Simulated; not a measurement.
# CH₁₂N₂Si: geometry relaxation (part 3 of 5)

The same run, continued: CH₁₂N₂Si; RKS PBE0-D4/def2-TZVP. The geometry is a transition state displaced along its imaginary mode. The reaction was set up to form Si1–N7, H6–N9 and C2–H8 and to break Si1–C2, H6–N7 and H8–N9 (atoms counted from 1 in the order of the input); sticks are drawn by distance alone.

Geometry of the input (Å):
```
Si -0.5113  0.1615  -0.9927
C  1.3287  -0.4864  -0.9573
H  -0.9544  0.2873  -2.4288
H  0.0159  1.6326  -0.8342
H  -1.0210  -1.3089  -0.7720
H  -0.5526  0.2234  1.4341
N  -1.7282  0.6196  0.3546
H  0.8462  -0.2829  0.8397
N  0.5232  -0.1553  1.6514
H  1.5765  -1.5190  -0.6410
H  1.3400  -0.5112  -2.0457
H  2.1744  0.1715  -0.6742
H  -2.5713  0.0416  0.3770
H  -2.0222  1.5992  0.3457
H  0.5010  -1.0210  2.1846
H  1.0549  0.5483  2.1588
```

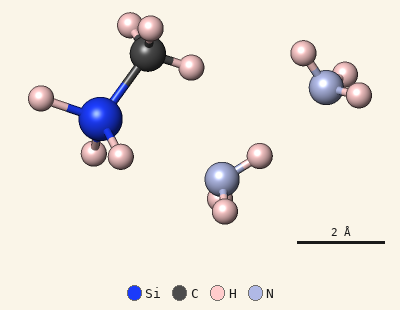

Fig. 1: The geometry at step 39 of the log (ball-and-stick view, seen on its broad side).

## Trajectory as extended XYZ, continued
```
16
Properties=species:S:1:pos:R:3:forces:R:3 step=25 energy=-12084.34124
Si   -0.5080    0.1831   -2.2522    0.0044   0.0199  -0.0083
C     0.9840   -0.3821   -1.2618    0.0167  -0.0123   0.0321
H    -0.1207    0.1874   -3.6988    0.0012   0.0004   0.0033
H    -0.9330    1.5725   -1.9465   -0.0001  -0.0058  -0.0024
H    -1.6586   -0.7494   -2.1334    0.0057   0.0033   0.0018
H    -0.8386    0.2677    1.4296    0.0029  -0.0054   0.0058
N    -1.4968    0.4564    0.6742   -0.0048  -0.0050  -0.0055
H     1.5965   -0.4436    1.8396    0.0034   0.0025   0.0003
N     0.9495   -0.2763    2.6013   -0.0027   0.0038   0.0021
H     0.6498   -0.9171   -0.3726    0.0100   0.0233  -0.0141
H     1.6260   -1.0357   -1.8566   -0.0185   0.0025  -0.0003
H     1.5766    0.4789   -0.9404   -0.0069  -0.0237  -0.0238
H    -2.3315   -0.0907    0.8443   -0.0029  -0.0007   0.0077
H    -1.7647    1.4310    0.7332   -0.0053  -0.0027   0.0011
H     0.9122   -1.1245    3.1533    0.0000  -0.0010   0.0000
H     1.3570    0.4426    3.1867   -0.0032   0.0009   0.0001
16
Properties=species:S:1:pos:R:3:forces:R:3 step=27 energy=-12084.34750
Si   -0.4867    0.2175   -2.2728    0.0476   0.0226  -0.0025
C     1.0042   -0.3986   -1.3126    0.3015   0.0098   0.0405
H    -0.1128    0.2512   -3.7225   -0.0068   0.0026   0.0136
H    -0.8818    1.6063   -1.9211    0.0016  -0.0281   0.0083
H    -1.6507   -0.6988   -2.1571    0.0127   0.0082  -0.0015
H    -0.8716    0.2503    1.4756    0.0297  -0.0151  -0.0050
N    -1.5279    0.4105    0.7124   -0.1276   0.0544   0.0186
H     1.6243   -0.3846    1.8867   -0.0025   0.0050  -0.0057
N     0.9422   -0.2541    2.6246   -0.0014  -0.0176   0.0218
H     0.6775   -0.7638   -0.3326    0.0854   0.0799  -0.1783
H     1.5066   -1.2121   -1.8612   -0.1534   0.2237   0.1826
H     1.7389    0.4145   -1.1629   -0.2858  -0.3128  -0.0674
H    -2.3427   -0.1713    0.8778    0.0741   0.0685  -0.0158
H    -1.8364    1.3761    0.7685    0.0219  -0.1201  -0.0092
H     0.9170   -1.1129    3.1616    0.0023   0.0187  -0.0065
H     1.2996    0.4700    3.2357    0.0007   0.0003   0.0065
16
Properties=species:S:1:pos:R:3:forces:R:3 step=29 energy=-12084.36080
Si   -0.4770    0.2408   -2.2917    0.0190  -0.0091  -0.0094
C     1.0013   -0.3979   -1.3356    0.0147   0.0059  -0.0096
H    -0.1029    0.2968   -3.7397   -0.0040   0.0034   0.0043
H    -0.8596    1.6230   -1.9064   -0.0010   0.0018   0.0022
H    -1.6480   -0.6668   -2.1888   -0.0035   0.0031  -0.0030
H    -0.8684    0.2179    1.4748   -0.0041   0.0005  -0.0024
N    -1.5320    0.3712    0.7159   -0.0251   0.0048   0.0153
H     1.6350   -0.3448    1.9227    0.0033   0.0017   0.0029
N     0.9416   -0.2428    2.6546    0.0024  -0.0018   0.0019
H     0.6968   -0.6088   -0.3118   -0.0051  -0.0002   0.0251
H     1.3947   -1.3098   -1.7900   -0.0084  -0.0067  -0.0119
H     1.8022    0.3454   -1.3212    0.0051   0.0006  -0.0167
H    -2.3361   -0.2212    0.8830    0.0084   0.0037  -0.0008
H    -1.8540    1.3295    0.7758    0.0028  -0.0110   0.0011
H     0.9308   -1.1108    3.1764   -0.0011   0.0017  -0.0002
H     1.2755    0.4785    3.2822   -0.0034   0.0015   0.0013
16
Properties=species:S:1:pos:R:3:forces:R:3 step=30 energy=-12084.36226
Si   -0.4639    0.2432   -2.3035   -0.0217   0.0192  -0.0310
C     1.0166   -0.4059   -1.3598   -0.0391   0.0063  -0.0035
H    -0.1005    0.3135   -3.7528    0.0050  -0.0018  -0.0014
H    -0.8420    1.6220   -1.9012    0.0075  -0.0002   0.0070
H    -1.6402   -0.6582   -2.2029    0.0073  -0.0048   0.0069
H    -0.8841    0.2162    1.4937    0.0026  -0.0024  -0.0096
N    -1.5564    0.3679    0.7423    0.0083  -0.0073  -0.0015
H     1.6520   -0.3342    1.9413   -0.0103   0.0040   0.0070
N     0.9407   -0.2374    2.6568    0.0119   0.0083   0.0044
H     0.7243   -0.5864   -0.3265    0.0013  -0.0045   0.0394
H     1.3794   -1.3363   -1.8005    0.0013  -0.0246  -0.0083
H     1.8324    0.3193   -1.3787    0.0294   0.0193  -0.0079
H    -2.3553   -0.2294    0.9150    0.0000  -0.0023   0.0001
H    -1.8824    1.3242    0.8065   -0.0005  -0.0005  -0.0006
H     0.9249   -1.1052    3.1787    0.0001  -0.0035   0.0027
H     1.2543    0.4869    3.2918   -0.0032  -0.0052  -0.0036
16
Properties=species:S:1:pos:R:3:forces:R:3 step=32 energy=-12084.36413
Si   -0.4627    0.2609   -2.3172   -0.0132   0.0057  -0.0078
C     1.0101   -0.4079   -1.3763    0.0150  -0.0101   0.0083
H    -0.1030    0.3288   -3.7674    0.0003  -0.0007  -0.0021
H    -0.8178    1.6434   -1.9057    0.0006  -0.0001   0.0000
H    -1.6498   -0.6255   -2.2111    0.0019   0.0027   0.0000
H    -0.8758    0.2011    1.4946   -0.0024  -0.0028   0.0030
N    -1.5476    0.3440    0.7412   -0.0189   0.0085  -0.0064
H     1.6603   -0.3072    1.9744   -0.0249   0.0044   0.0261
N     0.9394   -0.2272    2.6832    0.0339   0.0253  -0.0037
H     0.7351   -0.5177   -0.3267    0.0206  -0.0015  -0.0173
H     1.3143   -1.3803   -1.7730   -0.0081   0.0315   0.0149
H     1.8608    0.2745   -1.4576   -0.0183  -0.0261   0.0032
H    -2.3338   -0.2734    0.9038    0.0179   0.0109  -0.0004
H    -1.8961    1.2924    0.8124    0.0060  -0.0205   0.0005
H     0.9299   -1.1004    3.1961   -0.0003  -0.0066   0.0025
H     1.2364    0.4948    3.3294   -0.0100  -0.0207  -0.0207
16
Properties=species:S:1:pos:R:3:forces:R:3 step=34 energy=-12084.36493
Si   -0.4657    0.2792   -2.3142    0.0065  -0.0043   0.0067
C     1.0089   -0.4213   -1.3971    0.0177  -0.0002   0.0058
H    -0.1229    0.3392   -3.7692    0.0001   0.0015   0.0018
H    -0.7868    1.6687   -1.8984    0.0011  -0.0013   0.0003
H    -1.6688   -0.5834   -2.1956    0.0002   0.0016  -0.0009
H    -0.8654    0.1937    1.4872   -0.0033   0.0007   0.0011
N    -1.5338    0.3331    0.7299   -0.0041  -0.0058   0.0084
H     1.6654   -0.2666    2.0119    0.0195   0.0023  -0.0116
N     0.9334   -0.2135    2.7098   -0.0270  -0.0253  -0.0016
H     0.7671   -0.5012   -0.3368    0.0009  -0.0004  -0.0200
H     1.2654   -1.4122   -1.7811   -0.0031   0.0190   0.0070
H     1.8824    0.2252   -1.5192   -0.0243  -0.0172  -0.0022
H    -2.2961   -0.3193    0.8674    0.0087   0.0103  -0.0047
H    -1.9203    1.2640    0.8261    0.0009  -0.0064  -0.0018
H     0.9371   -1.0935    3.2116   -0.0005   0.0132  -0.0025
H     1.1998    0.5080    3.3679    0.0068   0.0122   0.0142
16
Properties=species:S:1:pos:R:3:forces:R:3 step=36 energy=-12084.36515
Si   -0.4682    0.2864   -2.3110    0.0083   0.0034   0.0070
C     1.0084   -0.4320   -1.4111    0.0056   0.0032  -0.0046
H    -0.1357    0.3512   -3.7684   -0.0007   0.0001   0.0015
H    -0.7733    1.6770   -1.8863    0.0023  -0.0045  -0.0015
H    -1.6788   -0.5653   -2.1894    0.0019   0.0000  -0.0004
H    -0.8601    0.1872    1.4894    0.0001   0.0027  -0.0076
N    -1.5217    0.3271    0.7260   -0.0141  -0.0051   0.0170
H     1.6748   -0.2418    2.0368   -0.0035   0.0034   0.0073
N     0.9289   -0.2033    2.7217   -0.0007   0.0006  -0.0050
H     0.7809   -0.5072   -0.3478   -0.0034  -0.0009  -0.0034
H     1.2466   -1.4263   -1.7967   -0.0011   0.0033   0.0020
H     1.8886    0.2018   -1.5469   -0.0137  -0.0045  -0.0019
H    -2.2768   -0.3371    0.8469    0.0112   0.0142  -0.0051
H    -1.9221    1.2516    0.8298    0.0041  -0.0128  -0.0046
H     0.9346   -1.0865    3.2173    0.0022   0.0041   0.0027
H     1.1737    0.5173    3.3899    0.0014  -0.0073  -0.0033
16
Properties=species:S:1:pos:R:3:forces:R:3 step=37 energy=-12084.36521
Si   -0.4682    0.2875   -2.3110   -0.0010   0.0013   0.0024
C     1.0080   -0.4351   -1.4146   -0.0024   0.0017  -0.0059
H    -0.1378    0.3562   -3.7687    0.0013   0.0004   0.0010
H    -0.7712    1.6772   -1.8820    0.0026  -0.0023  -0.0008
H    -1.6797   -0.5629   -2.1907    0.0011   0.0000  -0.0004
H    -0.8574    0.1863    1.4883   -0.0030   0.0005  -0.0055
N    -1.5202    0.3239    0.7256   -0.0015  -0.0017   0.0122
H     1.6759   -0.2353    2.0422   -0.0100   0.0020   0.0123
N     0.9275   -0.2011    2.7250    0.0104   0.0138  -0.0074
H     0.7807   -0.5134   -0.3517   -0.0013  -0.0016   0.0016
H     1.2456   -1.4281   -1.8035   -0.0007  -0.0012   0.0007
H     1.8878    0.1988   -1.5494   -0.0009   0.0016  -0.0001
H    -2.2766   -0.3376    0.8506    0.0037   0.0034  -0.0026
H    -1.9182    1.2496    0.8254    0.0017  -0.0035  -0.0035
H     0.9358   -1.0849    3.2193    0.0015  -0.0039   0.0043
H     1.1680    0.5192    3.3954   -0.0014  -0.0108  -0.0083
16
Properties=species:S:1:pos:R:3:forces:R:3 step=39 energy=-12084.36534
Si   -0.4696    0.2963   -2.3135   -0.0019   0.0004  -0.0047
C     1.0032   -0.4515   -1.4332   -0.0079  -0.0057  -0.0038
H    -0.1444    0.3806   -3.7716    0.0000   0.0003   0.0015
H    -0.7555    1.6837   -1.8661   -0.0004  -0.0010   0.0003
H    -1.6896   -0.5428   -2.1994    0.0001   0.0011   0.0007
H    -0.8507    0.1797    1.4920   -0.0021  -0.0013   0.0008
N    -1.5098    0.3078    0.7246    0.0073   0.0066  -0.0024
H     1.6813   -0.1969    2.0719   -0.0129  -0.0024   0.0092
N     0.9242   -0.1858    2.7458    0.0185   0.0125   0.0012
H     0.7809   -0.5382   -0.3697    0.0026  -0.0008   0.0005
H     1.2283   -1.4430   -1.8334   -0.0006   0.0025   0.0016
H     1.8879    0.1752   -1.5676    0.0081   0.0026   0.0036
H    -2.2663   -0.3525    0.8520   -0.0060  -0.0097   0.0025
H    -1.9090    1.2341    0.8106    0.0003   0.0039   0.0000
H     0.9438   -1.0757    3.2290    0.0005   0.0003  -0.0024
H     1.1449    0.5293    3.4287   -0.0056  -0.0092  -0.0086
16
Properties=species:S:1:pos:R:3:forces:R:3 step=41 energy=-12084.36540
Si   -0.4684    0.3060   -2.3163    0.0022   0.0004   0.0011
C     0.9977   -0.4691   -1.4479   -0.0014  -0.0034  -0.0025
H    -0.1454    0.4052   -3.7740   -0.0007   0.0001   0.0035
H    -0.7383    1.6909   -1.8506    0.0007  -0.0046  -0.0013
H    -1.6978   -0.5204   -2.2096    0.0018   0.0018   0.0001
H    -0.8468    0.1748    1.4963   -0.0026  -0.0005   0.0028
N    -1.5033    0.2933    0.7253    0.0015   0.0089  -0.0080
H     1.6839   -0.1577    2.0925   -0.0118  -0.0026   0.0066
N     0.9228   -0.1692    2.7618    0.0186  -0.0050   0.0084
H     0.7768   -0.5669   -0.3850    0.0006   0.0007  -0.0044
H     1.2111   -1.4582   -1.8607   -0.0009   0.0089   0.0023
H     1.8895    0.1496   -1.5759   -0.0016  -0.0046   0.0024
H    -2.2566   -0.3706    0.8539   -0.0023  -0.0042   0.0035
H    -1.9079    1.2182    0.8016    0.0024  -0.0043   0.0022
H     0.9556   -1.0657    3.2329   -0.0007   0.0169  -0.0100
H     1.1270    0.5400    3.4558   -0.0057  -0.0083  -0.0069
16
Properties=species:S:1:pos:R:3:forces:R:3 step=43 energy=-12084.36540 accepted=F
Si   -0.4604    0.3236   -2.3137   -0.0007   0.0021   0.0188
C     0.9879   -0.5035   -1.4612    0.0016   0.0052   0.0004
H    -0.1354    0.4502   -3.7688    0.0037  -0.0012   0.0058
H    -0.7028    1.7032   -1.8156    0.0061  -0.0173  -0.0069
H    -1.7073   -0.4793   -2.2256    0.0103   0.0058  -0.0023
H    -0.8426    0.1671    1.4940   -0.0153   0.0044  -0.0010
N    -1.5043    0.2716    0.7249   -0.0004  -0.0032   0.0025
H     1.6843   -0.0863    2.1022   -0.0338   0.0005   0.0337
N     0.9236   -0.1385    2.7712    0.0415  -0.0151  -0.0030
H     0.7598   -0.6297   -0.4024   -0.0020   0.0015  -0.0148
H     1.1856   -1.4838   -1.9025   -0.0009   0.0181   0.0056
H     1.8925    0.1020   -1.5641   -0.0186  -0.0137  -0.0044
H    -2.2472   -0.4031    0.8612    0.0103   0.0125   0.0002
H    -1.9221    1.1911    0.7980    0.0044  -0.0145   0.0020
H     0.9853   -1.0454    3.2200   -0.0022   0.0416  -0.0140
H     1.1028    0.5608    3.4825   -0.0041  -0.0267  -0.0226
16
Properties=species:S:1:pos:R:3:forces:R:3 step=44 energy=-12084.36553
Si   -0.4625    0.3182   -2.3125    0.0067  -0.0028   0.0085
C     0.9904   -0.4917   -1.4530   -0.0006   0.0023   0.0017
H    -0.1352    0.4346   -3.7679   -0.0005   0.0006   0.0017
H    -0.7135    1.7000   -1.8266    0.0012  -0.0071  -0.0019
H    -1.7038   -0.4922   -2.2198    0.0039   0.0040  -0.0013
H    -0.8476    0.1705    1.4977   -0.0032   0.0002  -0.0028
N    -1.5048    0.2781    0.7254   -0.0021   0.0005   0.0013
H     1.6845   -0.1114    2.0929   -0.0152   0.0010   0.0119
N     0.9246   -0.1492    2.7628    0.0192  -0.0063   0.0003
H     0.7632   -0.6088   -0.3932   -0.0009   0.0002  -0.0069
H     1.1939   -1.4747   -1.8850   -0.0006   0.0082   0.0023
H     1.8910    0.1180   -1.5630   -0.0084  -0.0061  -0.0022
H    -2.2513   -0.3930    0.8580    0.0033   0.0046   0.0002
H    -1.9189    1.1992    0.7971    0.0005  -0.0057   0.0010
H     0.9773   -1.0517    3.2202   -0.0014   0.0167  -0.0057
H     1.1126    0.5544    3.4670   -0.0018  -0.0104  -0.0082
16
Properties=species:S:1:pos:R:3:forces:R:3 step=46 energy=-12084.36570
Si   -0.4486    0.3380   -2.2977    0.0128  -0.0194   0.0160
C     0.9780   -0.5265   -1.4449   -0.0017   0.0063   0.0050
H    -0.1044    0.4796   -3.7471   -0.0006   0.0030   0.0054
H    -0.6717    1.7143   -1.7825    0.0011  -0.0124  -0.0029
H    -1.7089   -0.4463   -2.2353    0.0108   0.0115  -0.0020
H    -0.8557    0.1660    1.4947   -0.0068  -0.0034  -0.0121
N    -1.5181    0.2536    0.7239   -0.0103   0.0011   0.0188
H     1.6800   -0.0417    2.0652   -0.0322  -0.0010   0.0326
N     0.9309   -0.1204    2.7444    0.0332  -0.0194  -0.0133
H     0.7362   -0.6715   -0.3913    0.0006   0.0029  -0.0244
H     1.1674   -1.5001   -1.9046   -0.0012   0.0218   0.0088
H     1.8920    0.0685   -1.5256   -0.0203  -0.0158  -0.0042
H    -2.2527   -0.4285    0.8694    0.0120   0.0128  -0.0049
H    -1.9478    1.1683    0.7886    0.0020  -0.0110  -0.0018
H     1.0222   -1.0296    3.1831   -0.0026   0.0373  -0.0124
H     1.1011    0.5764    3.4598    0.0031  -0.0141  -0.0085
16
Properties=species:S:1:pos:R:3:forces:R:3 step=48 energy=-12084.36616
Si   -0.4325    0.3489   -2.2781    0.0073  -0.0047   0.0002
C     0.9701   -0.5498   -1.4224   -0.0096   0.0069  -0.0101
H    -0.0632    0.5139   -3.7191   -0.0031  -0.0020   0.0073
H    -0.6426    1.7180   -1.7407    0.0006  -0.0013   0.0000
H    -1.7051   -0.4162   -2.2499    0.0059   0.0024  -0.0011
H    -0.8726    0.1572    1.4865   -0.0077   0.0055  -0.0058
N    -1.5451    0.2393    0.7241   -0.0024   0.0148   0.0063
H     1.6758    0.0050    2.0172   -0.0134  -0.0058   0.0066
N     0.9405   -0.0981    2.7073    0.0238  -0.0285   0.0081
H     0.7160   -0.7055   -0.3740    0.0012   0.0017   0.0005
H     1.1495   -1.5195   -1.8929   -0.0002   0.0031   0.0001
H     1.8929    0.0322   -1.4889   -0.0026  -0.0057   0.0051
H    -2.2703   -0.4507    0.8753   -0.0012  -0.0022  -0.0001
H    -1.9841    1.1494    0.7948    0.0114  -0.0188   0.0000
H     1.0563   -1.0123    3.1297   -0.0039   0.0347  -0.0181
H     1.1143    0.5886    3.4312   -0.0060  -0.0002   0.0009
16
Properties=species:S:1:pos:R:3:forces:R:3 step=50 energy=-12084.36648
Si   -0.4164    0.3634   -2.2586    0.0062  -0.0054   0.0056
C     0.9604   -0.5764   -1.4038   -0.0078   0.0091  -0.0078
H    -0.0250    0.5515   -3.6911   -0.0023  -0.0018   0.0110
H    -0.6108    1.7247   -1.6952    0.0018  -0.0074  -0.0050
H    -1.7019   -0.3811   -2.2638    0.0133   0.0064   0.0021
H    -0.8890    0.1541    1.4855    0.0006   0.0038  -0.0085
N    -1.5654    0.2224    0.7254   -0.0100  -0.0025   0.0051
H     1.6715    0.0511    1.9717   -0.0241  -0.0048   0.0138
N     0.9490   -0.0740    2.6720    0.0331  -0.0206   0.0062
H     0.6910   -0.7510   -0.3619    0.0014   0.0051  -0.0089
H     1.1299   -1.5388   -1.8929    0.0016   0.0093   0.0019
H     1.8938   -0.0083   -1.4463   -0.0144  -0.0134   0.0036
H    -2.2785   -0.4795    0.8810    0.0042   0.0039  -0.0006
H    -2.0194    1.1249    0.7946    0.0057  -0.0073  -0.0002
H     1.0898   -0.9902    3.0820   -0.0044   0.0257  -0.0150
H     1.1208    0.6074    3.4015   -0.0049  -0.0001  -0.0034
16
Properties=species:S:1:pos:R:3:forces:R:3 step=51 energy=-12084.36611 accepted=F
Si   -0.3922    0.3869   -2.2298   -0.0173  -0.0430   0.0004
C     0.9452   -0.6102   -1.3740    0.0054   0.0294  -0.0040
H     0.0304    0.6007   -3.6507    0.0024  -0.0018   0.0254
H    -0.5621    1.7396   -1.6370    0.0025  -0.0161  -0.0001
H    -1.6957   -0.3266   -2.2779    0.0377   0.0254  -0.0002
H    -0.8964    0.1487    1.4540   -0.0609  -0.0055  -0.0105
N    -1.6023    0.1895    0.7178    0.0094  -0.0256   0.0283
H     1.6479    0.1138    1.9005   -0.0568  -0.0208   0.0713
N     0.9587   -0.0463    2.6290    0.0847  -0.0508  -0.0328
H     0.6534   -0.8064   -0.3414    0.0036   0.0067  -0.0340
H     1.0994   -1.5640   -1.8856    0.0019   0.0248   0.0081
H     1.8939   -0.0645   -1.3851   -0.0376  -0.0323   0.0002
H    -2.2993   -0.5196    0.9150    0.0473   0.0361  -0.0046
H    -2.0668    1.0867    0.7827    0.0038  -0.0029   0.0041
H     1.1512   -0.9613    3.0232   -0.0186   0.0721  -0.0441
H     1.1345    0.6332    3.3594   -0.0075   0.0044  -0.0075
16
Properties=species:S:1:pos:R:3:forces:R:3 step=53 energy=-12084.36691
Si   -0.3913    0.3822   -2.2305   -0.0140   0.0171  -0.0020
C     0.9463   -0.6119   -1.3771   -0.0010   0.0003  -0.0021
H     0.0329    0.6035   -3.6486    0.0033  -0.0039   0.0056
H    -0.5668    1.7306   -1.6315    0.0048  -0.0022  -0.0036
H    -1.6922   -0.3315   -2.2825    0.0063  -0.0028   0.0006
H    -0.9042    0.1408    1.4656   -0.0202   0.0148   0.0032
N    -1.6011    0.1977    0.7232    0.0096  -0.0073   0.0018
H     1.6492    0.1102    1.8994   -0.0127  -0.0035   0.0147
N     0.9598   -0.0404    2.6272    0.0240  -0.0148  -0.0047
H     0.6513   -0.8130   -0.3472    0.0029  -0.0010  -0.0029
H     1.1061   -1.5620   -1.8923    0.0017  -0.0002   0.0012
H     1.8924   -0.0642   -1.3828   -0.0062  -0.0047   0.0029
H    -2.2982   -0.5158    0.8967    0.0019   0.0017   0.0010
H    -2.0677    1.0929    0.8029    0.0111  -0.0104   0.0019
H     1.1400   -0.9566    3.0207   -0.0035   0.0139  -0.0109
H     1.1433    0.6375    3.3569   -0.0080   0.0029  -0.0067
```

The PBE0-D4/def2-TZVP run behind this (16 atoms in its input) needed 2.1 min of wall time on 8 threads of Arm Neoverse V2. Launch command: `dft run in.yaml --threads 8 --pin off --events-out ev --progress --plain --max-ram 19148MiB`. The host was shared with other jobs. The program was a development build.
